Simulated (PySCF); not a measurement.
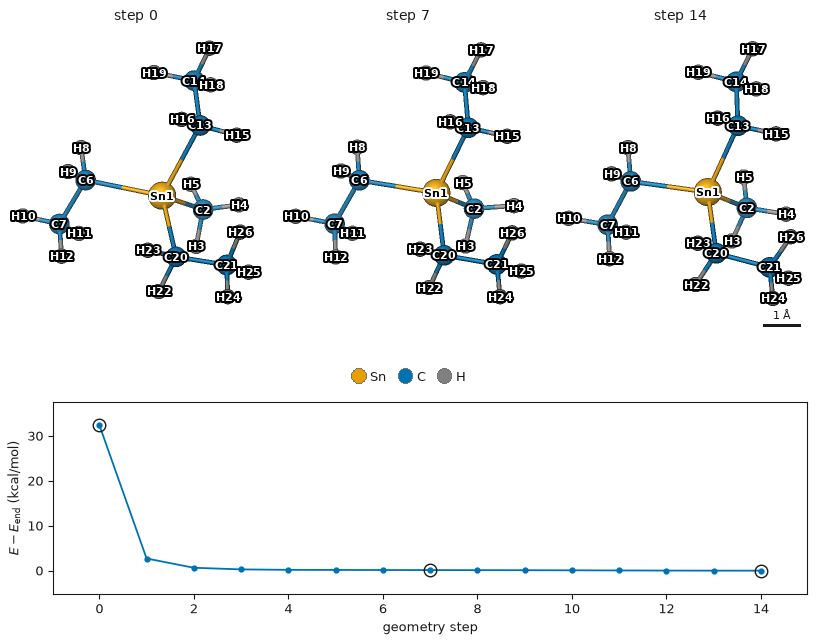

Frames of a relaxation of C$_{7}$H$_{18}$Sn, marked on the history of the run. The picture is a ball-and-stick view, seen at a tilt.

The start comes from GFN2-xTB. Its atoms were then displaced at random by about 0.03 Å.

The calculation used PySCF 2.14.0, density-fitted response routines, PBE0-D3(BJ)/def2-SVP geometry optimisation, gas phase. 

Question: What happens along the run?

Answer: Over 14 geometry steps the energy falls by 32.4 kcal/mol. H4 moves most after the best rigid fit: 0.37 Å. By element the largest moves are H 0.37 Å, C 0.21 Å, Sn 0.15 Å. Near-neighbour distances that change, for instance: Sn1–C13 2.400 → 2.170 Å, C2–H4 0.985 → 1.100 Å, C20–H22 1.182 → 1.102 Å, C6–H9 1.023 → 1.102 Å. Among the angles between lasting bonds that change: H15–C13–H16 114.6° → 106.3°, C20–C21–H25 104.3° → 111.8°, C6–Sn1–C20 115.5° → 110.0°. From step 0 to 7: H4 moves most (0.14 Å), energy −32.3 kcal/mol. From step 7 to 14: H5 moves most (0.32 Å), energy −0.13 kcal/mol.

The PBE0-D3(BJ)/def2-SVP geometry optimisation behind this (26 atoms in its input) needed 18 min of wall time on one thread of Intel Xeon at 2.5 GHz, with a peak memory of 1 GiB. The host was shared with other jobs.
